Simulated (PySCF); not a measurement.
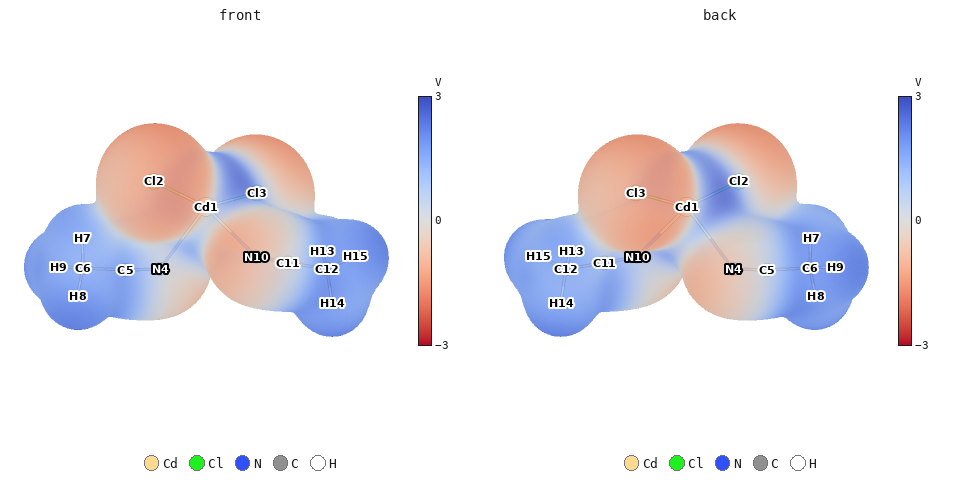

The picture shows: C₄H₆CdCl₂N₂ (SMILES CC#[N]->[Cd]([Cl])([Cl])<-[N]#CC). The electrostatic potential painted on the density surface at 0.004 e/bohr³, seen from the front and from behind; the colour scale runs from red (negative) to blue (positive).

Geometry: PBE0-D3(BJ)/def2-SVP; core potentials replace the inner electrons of Cd.

Level of theory: B3LYP/def2-SVPD, SCF density, gas phase, scalar-relativistic core potentials on the heavy atoms (PySCF).

The calculation's input:

```
{"job": {"kind": "uv", "xc": "B3LYP", "basis": "def2-SVPD", "ip": true, "nstates": 10}, "charge": 0, "multiplicity": 1}
Cd     1.053641     0.042938     0.953972
Cl     0.399488     1.636135     2.553359
Cl     2.660282    -1.462646     0.127446
N      0.127751     1.411781    -0.891500
C     -0.271158     2.464514    -0.623004
C     -0.727815     3.762042    -0.180381
H     -0.533249     3.803566     0.903983
H     -1.804351     3.878535    -0.365700
H     -0.175007     4.562573    -0.691456
N     -0.795022    -1.602915     0.655122
C     -0.478059    -2.594933     0.149280
C      0.020865    -3.779347    -0.511694
H      1.077968    -3.575386    -0.750361
H     -0.542400    -3.969856    -1.435689
H     -0.045704    -4.653108     0.150614
```

Command:

```sh
OMP_NUM_THREADS=1 python probes_run.py task.json out
```

Q: Which sites attract a positive test charge, and which a negative one?

A: A positive charge is drawn to the negative regions and a negative charge to the positive ones. The most negative region (about −1.5 V) lies over Cl2 and Cl3, the most positive (about +2.2 V) over Cd1, H8 and H9.

The TDDFT B3LYP/def2-SVPD run behind this (15 atoms in its input) took 6.5 min of wall time on one thread of Arm Neoverse V2, with a peak memory of 1.4 GiB. The host was shared with other jobs, which can slow a run.
